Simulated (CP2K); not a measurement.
# PM6 run of GeNH2BrF2 (SMILES [NH2][Ge]([F])([F])[Br])

What is the vertical singlet–triplet gap of GeNH2BrF2 at PM6? 

The results are computed with CP2K 2026.2.

3 further runs of the same task are left out: 3 set aside as unsound or not needed.

### Step 1. Starting point

GeNH2BrF2 has 7 atoms, charge 0, and is taken as a singlet. SMILES: `[NH2][Ge]([F])([F])[Br]`. Geometry: a rough force-field guess. This is one conformer, not always the lowest.

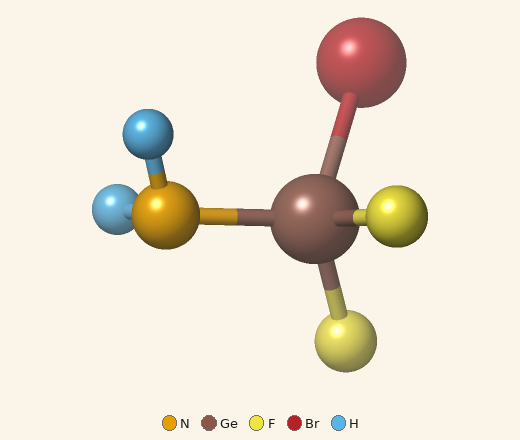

The structure, seen from a chosen angle (nitrogen amber, germanium brown, fluorine yellow, bromine red, hydrogen blue).

### Step 2. Energy and forces at PM6

cp2k_ase.py reads:

```python
import numpy as np
from ase import Atoms
from ase.calculators.cp2k import CP2K

atoms = Atoms(['N', 'Ge', 'F', 'F', 'Br', 'H', 'H'],
              positions=[(-0.411800, 0.504800, 1.067600),
                         (0.256900, -0.530100, -0.285400),
                         (1.879600, -0.951600, 0.118400),
                         (-0.625500, -1.978500, -0.443600),
                         (0.245700, 0.623700, -2.321400),
                         (0.108100, 1.441500, 1.074000),
                         (-1.391800, 0.822200, 0.744700)])
atoms.set_cell([13.3, 13.4, 13.4])
atoms.center()
inp = """
&FORCE_EVAL
   METHOD QS
   &DFT
      CHARGE 0
      MULTIPLICITY 1
      &QS
         METHOD PM6
         EPS_DEFAULT 1.0E-10
         &SE
            &COULOMB
               CUTOFF [angstrom] 50
               RC_RANGE [angstrom] 0
            &END COULOMB
            &EXCHANGE
               CUTOFF [angstrom] 50
               RC_RANGE [angstrom] 0
            &END EXCHANGE
         &END SE
      &END QS
      &POISSON
         PERIODIC NONE
         POISSON_SOLVER ANALYTIC
      &END POISSON
      &SCF
         SCF_GUESS ATOMIC
         EPS_SCF 1.0E-06
         MAX_SCF 50
         &OT ON
            MINIMIZER CG
            PRECONDITIONER FULL_ALL
         &END OT
         &OUTER_SCF
            EPS_SCF 1.0E-06
            MAX_SCF 8
         &END OUTER_SCF
      &END SCF
      &PRINT
         &MOMENTS
            PERIODIC F
            REFERENCE COM
            MAX_MOMENT 1
         &END MOMENTS
         &MO_CUBES
            NLUMO 3
            NHOMO -1
            WRITE_CUBE F
         &END MO_CUBES
         &HIRSHFELD OFF
         &END HIRSHFELD
      &END PRINT
   &END DFT
   &SUBSYS
   &END SUBSYS
&END FORCE_EVAL
"""
calculator = CP2K(command="cp2k.psmp -s", label="run", inp=inp, basis_set=None, basis_set_file=None, potential_file=None, pseudo_potential=None, xc=None, cutoff=None, max_scf=None, charge=None, uks=False,
            force_eval_method=None, print_level="LOW", poisson_solver=None, stress_tensor=False)
atoms.calc = calculator
e = atoms.get_potential_energy()
f = atoms.get_forces()
print(f"energy = {e:.6f} eV")
print("forces (eV/angstrom):")
for s, v in zip(atoms.get_chemical_symbols(), f):
    print(f"{s:2s} {v[0]:10.5f} {v[1]:10.5f} {v[2]:10.5f}")
```

Command:

```
OMP_NUM_THREADS=1 python cp2k_ase.py
```

What it wrote:

```text
energy = -1460.094490 eV
forces (eV/angstrom):
N    -0.29397    1.14556   -2.55248
Ge    0.29190    0.56075    0.51447
F    -0.34031    0.04861   -0.20783
F    -0.01696   -0.04394   -0.06696
Br   -0.00075   -0.44280    0.75270
H    -0.41626   -0.90362    0.56990
H     0.77636   -0.36456    0.99020
```

run.out:

```text
CP2K| version string:                                       CP2K version 2026.2
 CP2K| Input file name                                                   run.inp

 GLOBAL| Basis set file name                                           BASIS_SET
 GLOBAL| Potential file name                                           POTENTIAL
 GLOBAL| Coordinate file name                                      __STD_INPUT__
 GLOBAL| Method name                                                        CP2K
 GLOBAL| Project name                                                        run
 GLOBAL| Run type                                                   ENERGY_FORCE
 GLOBAL| FFT library                                                       FFTW3
 GLOBAL| Diagonalization library                                       ScaLAPACK
 GLOBAL| Global print level                                                  LOW
 GLOBAL| Total number of message passing processes                             1
 GLOBAL| Number of threads for this process                                    1
 GLOBAL| CPU model name           Intel(R) Xeon(R) Platinum 8259CL CPU @ 2.50GHz

 GENERATE|  Preliminary Number of Bonds generated:                             0
 GENERATE|  Achieved consistency in connectivity generation.

[... 3 lines left out ...]
 *** WARNING in qs_kind_types.F:2264 :: Information provided in the input ***
[... 5 lines left out ...]
 *** WARNING in qs_kind_types.F:2264 :: Information provided in the input ***
[... 69 lines left out ...]
  Step     Update method      Time    Convergence         Total energy    Change
[... 17 lines left out ...]
  Heat of formation [kcal/mol]:                              -152.26098376464216
[... 12 lines left out ...]
  Step     Update method      Time    Convergence         Total energy    Change
[... 12 lines left out ...]
  Total energy [eV]:                                        -1460.09449011089760
[... 4 lines left out ...]
  outer SCF iter =    2 RMS gradient =   0.35E-06 energy =        -53.6574875356
[... 2 lines left out ...]
 SE_DIPOLE| Dipole type                                             non-periodic
[... 1 line left out ...]
 SE_DIPOLE| Moment [Debye]          1.47362342      -2.99562849      -0.15402979
[... 2 lines left out ...]
 *** WARNING in qs_scf_post_se.F:140 :: Printing of MO cube files not ***
[... 28 lines left out ...]
 -------------------------------------------------------------------------------
```

It took 2.9 s on 1 thread of Intel Xeon Platinum 8259CL at 2.50GHz (Skylake/Cascade Lake), shared host; peak memory 0.19 GiB.

### Step 3. The triplet

run.py reads:

```python
import numpy as np
from ase import Atoms
from ase.calculators.cp2k import CP2K

atoms = Atoms(['N', 'Ge', 'F', 'F', 'Br', 'H', 'H'],
              positions=[(-0.411800, 0.504800, 1.067600),
                         (0.256900, -0.530100, -0.285400),
                         (1.879600, -0.951600, 0.118400),
                         (-0.625500, -1.978500, -0.443600),
                         (0.245700, 0.623700, -2.321400),
                         (0.108100, 1.441500, 1.074000),
                         (-1.391800, 0.822200, 0.744700)])
atoms.set_cell([13.3, 13.4, 13.4])
atoms.center()
inp = """
&FORCE_EVAL
   METHOD QS
   &DFT
      CHARGE 0
      MULTIPLICITY 3
      LSD T
      &QS
         METHOD PM6
         EPS_DEFAULT 1.0E-10
         &SE
            &COULOMB
               CUTOFF [angstrom] 50
               RC_RANGE [angstrom] 0
            &END COULOMB
            &EXCHANGE
               CUTOFF [angstrom] 50
               RC_RANGE [angstrom] 0
            &END EXCHANGE
         &END SE
      &END QS
      &POISSON
         PERIODIC NONE
         POISSON_SOLVER ANALYTIC
      &END POISSON
      # self-consistent field
      &SCF
         SCF_GUESS ATOMIC
         EPS_SCF 1.0E-06
         MAX_SCF 100
         ADDED_MOS 4
         &DIAGONALIZATION
            ALGORITHM STANDARD
         &END DIAGONALIZATION
         &MIXING
            METHOD DIRECT_P_MIXING
            ALPHA 0.4
         &END MIXING
      &END SCF
      &PRINT
         &MOMENTS
            PERIODIC F
            REFERENCE COM
            MAX_MOMENT 1
         &END MOMENTS
         &MO ON
            ENERGIES T
            OCCUPATION_NUMBERS T
            NDIGITS 6
            &EACH
               QS_SCF 0
            &END EACH
            ADD_LAST NUMERIC
         &END MO
         &HIRSHFELD OFF
         &END HIRSHFELD
      &END PRINT
   &END DFT
   &SUBSYS
   &END SUBSYS
&END FORCE_EVAL
"""
calc = CP2K(command="cp2k.psmp -s", label="calc", inp=inp, basis_set=None, basis_set_file=None, potential_file=None, pseudo_potential=None, xc=None, cutoff=None, max_scf=None, charge=None, uks=False,
            force_eval_method=None, print_level="LOW", poisson_solver=None, stress_tensor=False)
atoms.calc = calc
print("E / eV:", round(atoms.get_potential_energy(), 6))
forces = atoms.get_forces()
print(np.array2string(forces, precision=5, suppress_small=True))
print("largest force / (eV/A): %.4f" % np.linalg.norm(forces, axis=1).max())
```

Command:

```
OMP_NUM_THREADS=1 python run.py
```

What it wrote:

```text
E / eV: -1457.230989
[[-1.22907  3.61485 -2.063  ]
 [ 1.35181 -1.62226 -1.03627]
 [ 0.40374 -0.2533   0.21757]
 [-0.44128 -0.90927  0.08689]
 [-0.14751  0.48577 -0.17933]
 [-0.30699 -0.81138  1.38603]
 [ 0.3693  -0.5044   1.5881 ]]
largest force / (eV/A): 4.3398
```

calc.out:

```text
CP2K| version string:                                       CP2K version 2026.2
 CP2K| Input file name                                                  calc.inp

 GLOBAL| Basis set file name                                           BASIS_SET
 GLOBAL| Potential file name                                           POTENTIAL
 GLOBAL| Coordinate file name                                      __STD_INPUT__
 GLOBAL| Method name                                                        CP2K
 GLOBAL| Project name                                                       calc
 GLOBAL| Run type                                                   ENERGY_FORCE
 GLOBAL| FFT library                                                       FFTW3
 GLOBAL| Diagonalization library                                       ScaLAPACK
 GLOBAL| Global print level                                                  LOW
 GLOBAL| Total number of message passing processes                             1
 GLOBAL| Number of threads for this process                                    1
 GLOBAL| CPU model name           Intel(R) Xeon(R) Platinum 8259CL CPU @ 2.50GHz

 GENERATE|  Preliminary Number of Bonds generated:                             0
 GENERATE|  Achieved consistency in connectivity generation.

 *** WARNING in qs_kind_types.F:2264 :: Information provided in the input ***
[... 5 lines left out ...]
 *** WARNING in qs_kind_types.F:2264 :: Information provided in the input ***
[... 5 lines left out ...]
 *** WARNING in qs_kind_types.F:2264 :: Information provided in the input ***
[... 90 lines left out ...]
  *** SCF run converged in    24 steps ***
[... 9 lines left out ...]
  Heat of formation [kcal/mol]:                               -86.22707040236496
[... 26 lines left out ...]
 SE_DIPOLE| Moment [a.u.]           1.09914581      -1.83926849      -1.42367450
[... 1 line left out ...]
 SE_DIPOLE| Derivative [a.u.]       0.00000000       0.00000000       0.00000000
[... 27 lines left out ...]
 -------------------------------------------------------------------------------
```

Wall time 2 s (1 thread of Intel Xeon Platinum 8259CL at 2.50GHz (Skylake/Cascade Lake), shared host); peak memory 0.19 GiB.

### Step 4. Outcome

Level: PM6.

| quantity | value |
| --- | --- |
| singlet: total energy | -53.65749 Eh |
| singlet: dipole moment | 3.34 D |
| singlet: heat of formation | -152.3 kcal/mol |
| triplet: total energy | -53.55226 Eh |
| triplet: dipole moment | 6.54 D |
| triplet: HOMO energy (highest over α and β) | -7.57 eV |
| triplet: LUMO energy (lowest over α and β) | -4.15 eV |
| triplet: heat of formation | -86.2 kcal/mol |
| vertical energy of the triplet above the singlet | 2.864 eV |

At this shape the triplet lies 2.86 eV (276 kJ/mol) above the singlet.
